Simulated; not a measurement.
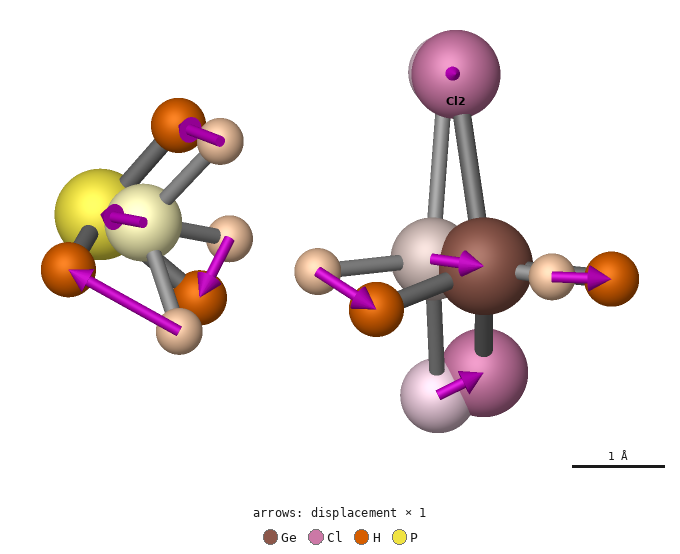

This is a relaxation of GePH5Cl2. The starting structure is drawn faded, the final one solid; purple arrows show the displacements, at their true length. The two geometries are superimposed by the best rigid fit.

A ball-and-stick model, seen at a tilt.

The run was meant to prepare an end point of a later path (reaction) calculation, from a guessed geometry; whether the relaxed structure still is that end point isn't judged here.

Computed with RKS B3LYP/def2-SVP.

Input
```yaml
crystal:
  periodic: [false, false, false]
  atoms:
    - { symbol: Ge, position_ang: [0.02327, -0.127501, 0.042448] }
    - { symbol: Cl, position_ang: [-0.040517, -0.484174, 2.2171] }
    - { symbol: Cl, position_ang: [2.022722, -0.448945, -0.731594] }
    - { symbol: H, position_ang: [-0.511861, 1.261655, -0.295721] }
    - { symbol: H, position_ang: [-0.824056, -1.260624, -0.559975] }
    - { symbol: P, position_ang: [1.719828, 2.675878, 1.271139] }
    - { symbol: H, position_ang: [2.593622, 1.560772, 1.42004] }
    - { symbol: H, position_ang: [1.504, 2.448017, -0.11501] }
    - { symbol: H, position_ang: [0.577192, 1.966222, 1.727473] }
basis:
  gaussian: { orbitals: def2-SVP }
hamiltonian:
  xc: b3lyp
relax:
  f_tol: 0.03
  max_steps: 50
output:
  orbitals: {}
```

Command:
```bash
dft run input.yaml --threads 4 --pin off --max-ram 5120MiB --backend cpu --events-out ev --progress --plain --runs-dir out
```

Describe the change and its energy.

Answer. After 19 accepted moves (22 points after the start) the energy has fallen by 35.2 kJ/mol. Largest force component: 0.8 eV/Å at the start, 0.0089 eV/Å at the end. The line search rejected the trial steps at points 3, 10, 15 of the run, counted from 0. The forces were under the threshold at step 6 (counted from 0), but the run went on from there. The atom that moves furthest after the best rigid fit is H8 (1.38 Å). Largest moves by element: H 1.38 Å, P 0.77 Å, Ge 0.62 Å, Cl 0.59 Å. Some distances before and after: Ge1–P6 3.500 → 4.815 Å, Ge1–Cl2 2.205 → 2.170 Å, Ge1–H4 1.527 → 1.533 Å, P6–H7 1.424 → 1.430 Å. Among the angles between lasting bonds that change: Cl3–Ge1–H4 112.3° → 108.1°, Cl2–Ge1–H5 104.6° → 108.1°, H8–P6–H9 96.4° → 93.2°.

Limits of the set-up: the start holds two separate molecules, 2.3 Å apart at their closest, whose relative position is a soft coordinate and is computed without a dispersion correction.

Timing: the B3LYP/def2-SVP relaxation behind this (9 atoms in its input) took 42 s of wall time on 4 threads of Arm Neoverse V2, with a peak memory of 0.28 GiB. The host was shared with other jobs. The program was a development build.
